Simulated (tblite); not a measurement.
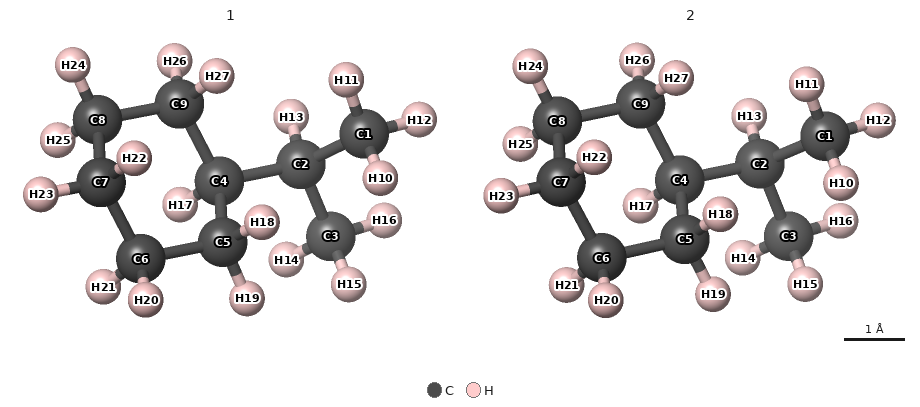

Two geometries of C$_{9}$H$_{18}$, drawn at one scale. One is the start of a relaxation, the other its converged end. Style: ball-and-stick. Shown at a tilt.

Computed with GFN2-xTB geometry optimisation, gas phase (tblite). 

Which of the two is the end point?

Answer. Structure 2 is the relaxed one. The energy falls by 0.074 eV in 63 geometry steps. The atom that moves furthest after the best rigid fit is H19 (0.15 Å). Largest moves by element: H 0.15 Å, C 0.08 Å. Among the contacts that change: C1–H12 1.108 → 1.088 Å, C4–C9 1.551 → 1.531 Å, C2–H13 1.116 → 1.097 Å, C2–C4 1.557 → 1.542 Å.

Timing: the GFN2-xTB geometry optimisation behind this (27 atoms in its input) needed 0.78 s of wall time on one thread of Arm Neoverse N1, with a peak memory of 0.18 GiB. The host was shared with other jobs.
